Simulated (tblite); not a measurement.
**Saddle-point search of C7H16Si**

C7H16Si, computed with GFN2-xTB saddle search (eigenvector following) and harmonic vibrations, gas phase (tblite 0.8.0).

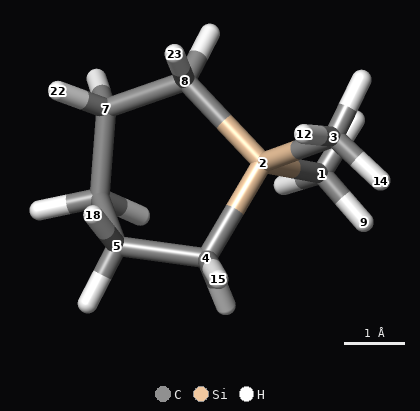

Figure 1. The starting structure (stick view, seen at a tilt; atoms are numbered from 1 in the order of the input).

## The input
```
{"job": {"xc": "GFN2-xTB", "basis": "xTB", "kind": "saddle"}, "charge": 0, "multiplicity": 1}
C      1.588505    -1.681225     0.466280
Si     0.924569     0.009588    -0.123984
C      2.376536     1.029378    -0.820024
C      0.070545     0.937937     1.314165
C     -1.439088     1.004629     1.087911
C     -1.979669    -0.325494     0.567526
C     -1.823249    -0.469749    -0.946846
C     -0.395615    -0.256561    -1.480823
H      2.300371    -1.557802     1.276474
H      2.099333    -2.199021    -0.339440
H      0.794694    -2.331949     0.822208
H      2.067101     2.029683    -1.105001
H      2.801395     0.551124    -1.696790
H      3.167121     1.126393    -0.083327
H      0.467034     1.946672     1.435747
H      0.260835     0.415901     2.252955
H     -1.941413     1.263892     2.024517
H     -1.671583     1.789869     0.365856
H     -3.041737    -0.415433     0.809989
H     -1.460026    -1.141914     1.073124
H     -2.170726    -1.466326    -1.226204
H     -2.495889     0.247441    -1.424546
H     -0.387280     0.602776    -2.152322
H     -0.111768    -1.109808    -2.097443
```

The first line tells a small driver script what to run in tblite; the rest is the geometry in Å.

Command:
```bash
OMP_NUM_THREADS=1 python <driver script> task.json out
```

## What the program printed
```
step      E/eV     max force
  0    -676.46184   0.0323
  1    -676.46264   0.0464
  2    -676.46128   0.1476
  3    -676.46279   0.0129
  4    -676.46267   0.0351
  5    -676.46271   0.0079
  6    -676.46270   0.0014
lowest wavenumbers (cm-1): -93.5 78.7 109.0 119.3 142.6 164.6
```

## Trajectory as extended XYZ (Å, eV, eV/Å), 7 frames, from step=0 to step=6
```
24
Properties=species:S:1:pos:R:3:forces:R:3 step=0 energy=-676.46184
C     1.5885   -1.6812    0.4663    0.0000  -0.0060   0.0210
Si    0.9246    0.0096   -0.1240   -0.0010  -0.0050   0.0010
C     2.3765    1.0294   -0.8200   -0.0020  -0.0060  -0.0070
C     0.0705    0.9379    1.3142    0.0060   0.0000  -0.0120
C    -1.4391    1.0046    1.0879   -0.0120  -0.0030   0.0180
C    -1.9797   -0.3255    0.5675    0.0090   0.0000  -0.0170
C    -1.8232   -0.4697   -0.9468   -0.0160   0.0030   0.0040
C    -0.3956   -0.2566   -1.4808   -0.0010   0.0060   0.0080
H     2.3004   -1.5578    1.2765    0.0100  -0.0110   0.0160
H     2.0993   -2.1990   -0.3394    0.0030  -0.0100  -0.0060
H     0.7947   -2.3319    0.8222    0.0150   0.0160  -0.0090
H     2.0671    2.0297   -1.1050    0.0060   0.0020  -0.0120
H     2.8014    0.5511   -1.6968    0.0010   0.0150   0.0110
H     3.1671    1.1264   -0.0833    0.0050   0.0050  -0.0070
H     0.4670    1.9467    1.4357   -0.0100  -0.0190   0.0040
H     0.2608    0.4159    2.2530    0.0040   0.0000  -0.0020
H    -1.9414    1.2639    2.0245    0.0190   0.0070  -0.0140
H    -1.6716    1.7899    0.3659    0.0050  -0.0060  -0.0080
H    -3.0417   -0.4154    0.8100   -0.0100   0.0120  -0.0170
H    -1.4600   -1.1419    1.0731   -0.0080   0.0080   0.0000
H    -2.1707   -1.4663   -1.2262   -0.0150  -0.0150  -0.0050
H    -2.4959    0.2474   -1.4245    0.0010  -0.0140   0.0060
H    -0.3873    0.6028   -2.1523   -0.0100   0.0100   0.0290
H    -0.1118   -1.1098   -2.0974   -0.0020   0.0090  -0.0020
24
Properties=species:S:1:pos:R:3:forces:R:3 step=1 energy=-676.46264
C     1.6413   -1.6828    0.4786   -0.0030   0.0030   0.0060
Si    0.9296   -0.0121   -0.1164    0.0140   0.0060   0.0040
C     2.3437    1.0492   -0.8344    0.0060   0.0220   0.0150
C     0.0738    0.8900    1.3362   -0.0090   0.0100   0.0210
C    -1.4293    1.0088    1.0862    0.0120   0.0000  -0.0020
C    -2.0088   -0.3010    0.5542   -0.0020   0.0030   0.0100
C    -1.8382   -0.4444   -0.9576    0.0010  -0.0040  -0.0290
C    -0.3931   -0.2931   -1.4704   -0.0270   0.0000  -0.0180
H     2.3673   -1.5373    1.2735   -0.0110  -0.0030  -0.0100
H     2.1441   -2.2032   -0.3308   -0.0010   0.0000   0.0010
H     0.8653   -2.3411    0.8591    0.0120   0.0090  -0.0060
H     1.9941    2.0299   -1.1460    0.0150  -0.0380   0.0110
H     2.7894    0.5681   -1.6992   -0.0020   0.0080   0.0070
H     3.1311    1.1982   -0.1009   -0.0310  -0.0050  -0.0270
H     0.4955    1.8831    1.5005   -0.0170  -0.0370  -0.0040
H     0.2319    0.3304    2.2607   -0.0100   0.0220  -0.0320
H    -1.9351    1.2855    2.0154    0.0060   0.0020  -0.0060
H    -1.6219    1.8030    0.3609    0.0070  -0.0210   0.0140
H    -3.0783   -0.3518    0.7793    0.0270   0.0040  -0.0030
H    -1.5252   -1.1378    1.0639   -0.0140   0.0230  -0.0090
H    -2.2319   -1.4217   -1.2503    0.0220   0.0330   0.0050
H    -2.4698    0.3088   -1.4384    0.0260  -0.0350   0.0160
H    -0.3509    0.5451   -2.1683   -0.0070  -0.0260   0.0230
H    -0.1245   -1.1739   -2.0557   -0.0140   0.0260   0.0130
24
Properties=species:S:1:pos:R:3:forces:R:3 step=2 energy=-676.46128
C     1.6665   -1.6765    0.4796   -0.0050   0.0070  -0.0080
Si    0.9284   -0.0168   -0.1149    0.0050  -0.0050  -0.0160
C     2.3260    1.0625   -0.8376   -0.0150  -0.0190  -0.0020
C     0.0729    0.8735    1.3447    0.0020   0.0010   0.0020
C    -1.4271    1.0091    1.0927    0.0000  -0.0060  -0.0050
C    -2.0193   -0.2893    0.5476    0.0050   0.0020  -0.0030
C    -1.8462   -0.4193   -0.9648    0.0060  -0.0090  -0.0900
C    -0.3898   -0.3327   -1.4676   -0.0460  -0.0150  -0.0980
H     2.3816   -1.5217    1.2817    0.0020   0.0010   0.0050
H     2.1869   -2.1841   -0.3268   -0.0030   0.0030  -0.0020
H     0.8995   -2.3507    0.8491    0.0000   0.0000   0.0010
H     1.9680    2.0433   -1.1323   -0.0100   0.0170  -0.0050
H     2.7654    0.5962   -1.7132    0.0000  -0.0080  -0.0070
H     3.1194    1.2063   -0.1126    0.0190   0.0070   0.0210
H     0.5021    1.8598    1.5228   -0.0020  -0.0080   0.0000
H     0.2231    0.3016    2.2618   -0.0040   0.0030  -0.0060
H    -1.9316    1.2836    2.0229   -0.0030   0.0000   0.0030
H    -1.6097    1.8107    0.3738    0.0020  -0.0030   0.0020
H    -3.0895   -0.3286    0.7683    0.0050   0.0020   0.0020
H    -1.5478   -1.1363    1.0507   -0.0050   0.0070  -0.0040
H    -2.2873   -1.3732   -1.2753    0.0530   0.0960   0.0150
H    -2.4388    0.3731   -1.4367    0.0690  -0.0810   0.0370
H    -0.3189    0.4644   -2.2149   -0.0200  -0.1120   0.0940
H    -0.1339   -1.2551   -1.9989   -0.0530   0.1190   0.0670
24
Properties=species:S:1:pos:R:3:forces:R:3 step=3 energy=-676.46279
C     1.6563   -1.6827    0.4739   -0.0010  -0.0010   0.0000
Si    0.9297   -0.0167   -0.1145    0.0020   0.0000   0.0000
C     2.3329    1.0572   -0.8334    0.0010   0.0020   0.0020
C     0.0736    0.8775    1.3425   -0.0020   0.0020   0.0040
C    -1.4255    1.0140    1.0849    0.0030   0.0000   0.0000
C    -2.0166   -0.2897    0.5523    0.0000   0.0000   0.0020
C    -1.8409   -0.4380   -0.9584    0.0010  -0.0010  -0.0060
C    -0.3930   -0.3106   -1.4664   -0.0040   0.0000  -0.0080
H     2.3781   -1.5346    1.2716   -0.0020  -0.0010  -0.0010
H     2.1668   -2.1936   -0.3368   -0.0020   0.0010   0.0020
H     0.8859   -2.3506    0.8480    0.0030   0.0020  -0.0020
H     1.9741    2.0330   -1.1461    0.0020  -0.0050   0.0010
H     2.7841    0.5801   -1.6974    0.0000   0.0010   0.0010
H     3.1173    1.2147   -0.1002   -0.0040  -0.0010  -0.0030
H     0.5039    1.8635    1.5198   -0.0030  -0.0070  -0.0010
H     0.2196    0.3072    2.2612   -0.0020   0.0050  -0.0060
H    -1.9326    1.2985    2.0109    0.0010   0.0000  -0.0020
H    -1.6046    1.8085    0.3573    0.0010  -0.0040   0.0020
H    -3.0869   -0.3283    0.7726    0.0050   0.0010  -0.0010
H    -1.5448   -1.1303    1.0656   -0.0030   0.0040  -0.0010
H    -2.2479   -1.4086   -1.2518    0.0040   0.0050   0.0010
H    -2.4582    0.3233   -1.4422    0.0050  -0.0080   0.0020
H    -0.3408    0.5116   -2.1813   -0.0020  -0.0090   0.0090
H    -0.1308   -1.2055   -2.0319   -0.0040   0.0110   0.0050
24
Properties=species:S:1:pos:R:3:forces:R:3 step=4 energy=-676.46267
C     1.6672   -1.6798    0.4742   -0.0010   0.0010   0.0000
Si    0.9294   -0.0186   -0.1139    0.0000   0.0000  -0.0040
C     2.3246    1.0639   -0.8354    0.0000   0.0010   0.0010
C     0.0735    0.8693    1.3469    0.0010   0.0000   0.0000
C    -1.4245    1.0132    1.0888    0.0000  -0.0010  -0.0010
C    -2.0210   -0.2850    0.5488    0.0010   0.0010   0.0000
C    -1.8440   -0.4248   -0.9623    0.0020  -0.0020  -0.0190
C    -0.3912   -0.3291   -1.4648   -0.0080  -0.0030  -0.0240
H     2.3885   -1.5276    1.2715    0.0000   0.0000   0.0000
H     2.1803   -2.1874   -0.3368    0.0000   0.0000   0.0000
H     0.9012   -2.3524    0.8485    0.0010   0.0000   0.0000
H     1.9588    2.0364   -1.1503    0.0010  -0.0020   0.0010
H     2.7792    0.5882   -1.6983    0.0000   0.0000   0.0000
H     3.1079    1.2288   -0.1026   -0.0010   0.0000  -0.0010
H     0.5072    1.8523    1.5313   -0.0010  -0.0010   0.0000
H     0.2162    0.2925    2.2619    0.0000   0.0010  -0.0010
H    -1.9309    1.2952    2.0159   -0.0010   0.0000   0.0010
H    -1.5994    1.8120    0.3652    0.0000   0.0000   0.0000
H    -3.0918   -0.3185    0.7669    0.0010   0.0000   0.0010
H    -1.5547   -1.1309    1.0579   -0.0010   0.0010  -0.0010
H    -2.2742   -1.3827   -1.2661    0.0100   0.0190   0.0020
H    -2.4412    0.3563   -1.4408    0.0140  -0.0150   0.0070
H    -0.3251    0.4721   -2.2031   -0.0040  -0.0270   0.0220
H    -0.1362   -1.2434   -2.0033   -0.0120   0.0280   0.0170
24
Properties=species:S:1:pos:R:3:forces:R:3 step=5 energy=-676.46271
C     1.6632   -1.6822    0.4728    0.0000   0.0000   0.0000
Si    0.9297   -0.0187   -0.1138    0.0000   0.0000   0.0010
C     2.3277    1.0610   -0.8339    0.0000   0.0000   0.0000
C     0.0737    0.8716    1.3454   -0.0010   0.0010   0.0010
C    -1.4241    1.0154    1.0852    0.0010   0.0010   0.0000
C    -2.0199   -0.2854    0.5509    0.0000   0.0000   0.0010
C    -1.8422   -0.4333   -0.9596    0.0000   0.0000   0.0050
C    -0.3926   -0.3195   -1.4646    0.0020   0.0020   0.0050
H     2.3843   -1.5323    1.2706    0.0000   0.0000   0.0000
H     2.1757   -2.1900   -0.3386   -0.0010   0.0000   0.0000
H     0.8956   -2.3536    0.8459    0.0000   0.0000   0.0000
H     1.9640    2.0341   -1.1489    0.0000  -0.0010   0.0000
H     2.7822    0.5847   -1.6965    0.0000   0.0000   0.0000
H     3.1106    1.2244   -0.1005    0.0000   0.0000   0.0000
H     0.5075    1.8547    1.5286   -0.0010  -0.0010   0.0000
H     0.2150    0.2963    2.2616    0.0000   0.0010  -0.0010
H    -1.9315    1.3017    2.0105    0.0010   0.0000  -0.0010
H    -1.5979    1.8110    0.3578    0.0000  -0.0010   0.0010
H    -3.0907   -0.3189    0.7691    0.0010   0.0000   0.0000
H    -1.5530   -1.1283    1.0644    0.0000   0.0010   0.0000
H    -2.2578   -1.3990   -1.2556   -0.0020  -0.0050  -0.0010
H    -2.4508    0.3346   -1.4433   -0.0030   0.0030  -0.0020
H    -0.3346    0.4935   -2.1886    0.0010   0.0060  -0.0050
H    -0.1342   -1.2218   -2.0188    0.0020  -0.0060  -0.0030
24
Properties=species:S:1:pos:R:3:forces:R:3 step=6 energy=-676.46270
C     1.6640   -1.6811    0.4731    0.0000   0.0000   0.0000
Si    0.9296   -0.0182   -0.1140    0.0000   0.0000   0.0000
C     2.3270    1.0620   -0.8344    0.0000   0.0000   0.0000
C     0.0736    0.8714    1.3457    0.0000   0.0000   0.0000
C    -1.4244    1.0142    1.0868    0.0000   0.0000   0.0000
C    -2.0199   -0.2857    0.5502    0.0000   0.0000   0.0000
C    -1.8427   -0.4299   -0.9606    0.0000   0.0000  -0.0010
C    -0.3921   -0.3230   -1.4647    0.0000   0.0000  -0.0010
H     2.3850   -1.5308    1.2710    0.0000   0.0000   0.0000
H     2.1767   -2.1889   -0.3381    0.0000   0.0000   0.0000
H     0.8966   -2.3527    0.8464    0.0000   0.0000   0.0000
H     1.9630    2.0349   -1.1496    0.0000   0.0000   0.0000
H     2.7817    0.5857   -1.6968    0.0000   0.0000   0.0000
H     3.1098    1.2258   -0.1009    0.0000   0.0000   0.0000
H     0.5069    1.8548    1.5286    0.0000   0.0000   0.0000
H     0.2161    0.2960    2.2616    0.0000   0.0000   0.0000
H    -1.9313    1.2985    2.0130    0.0000   0.0000   0.0000
H    -1.5995    1.8111    0.3611    0.0000   0.0000   0.0000
H    -3.0905   -0.3200    0.7687    0.0000   0.0000   0.0000
H    -1.5526   -1.1297    1.0617    0.0000   0.0000   0.0000
H    -2.2640   -1.3924   -1.2600    0.0000   0.0010   0.0000
H    -2.4469    0.3432   -1.4418    0.0000  -0.0010   0.0000
H    -0.3311    0.4849   -2.1945    0.0000  -0.0010   0.0010
H    -0.1350   -1.2301   -2.0123    0.0000   0.0010   0.0000
```

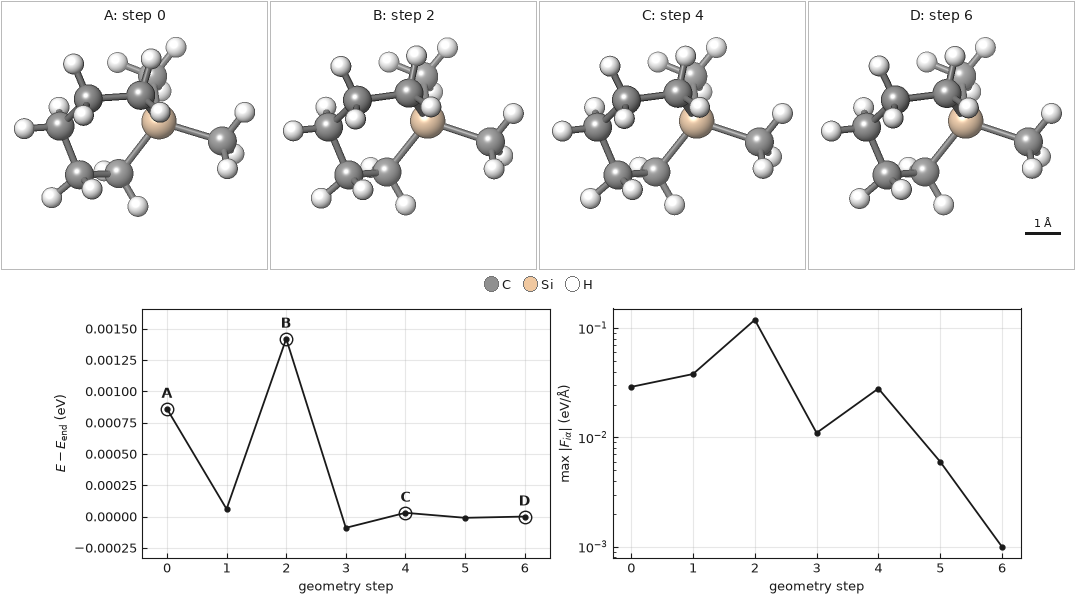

Figure 2. Frames of the saddle-point search (ball-and-stick view, seen at a tilt) above the curves, on which the letters mark them (steps are counted from 0).

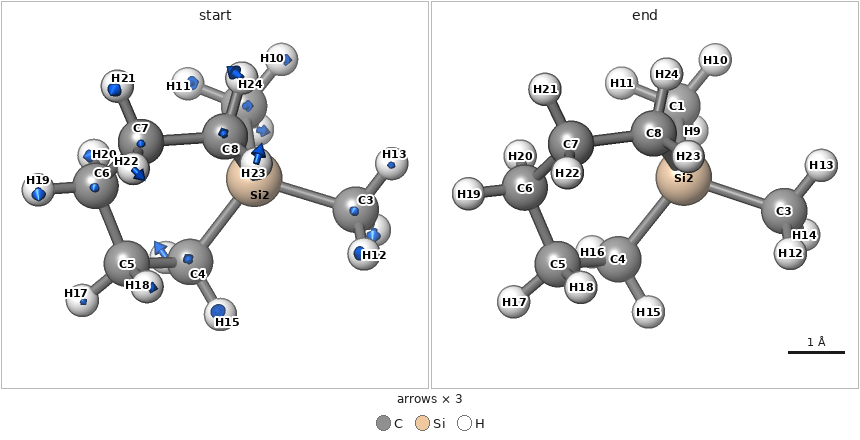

Figure 3. Before (left) and after (right) the saddle-point search, at one scale (ball-and-stick view, seen at a tilt). The blue arrows give the displacements, magnified 3 times. Over 6 geometry steps the energy falls by 0.001 eV. The largest force component goes from 0.029 to 0.001 eV/Å. H24 moves most after the best rigid fit: 0.15 Å. Largest moves by element: H 0.15 Å, C 0.08 Å, Si 0.03 Å. (Atoms are counted from 1 in the order of the input.)

## Key numbers

```csv
quantity,value
outcome,converged
total energy,−676.4627 eV
point group,C1
hardware,"1 CPU thread, shared host"
wall time,5.4 s
peak memory,0.19 GiB
```

Hardware used: one thread of Arm Neoverse V2. The machine was shared with other jobs.
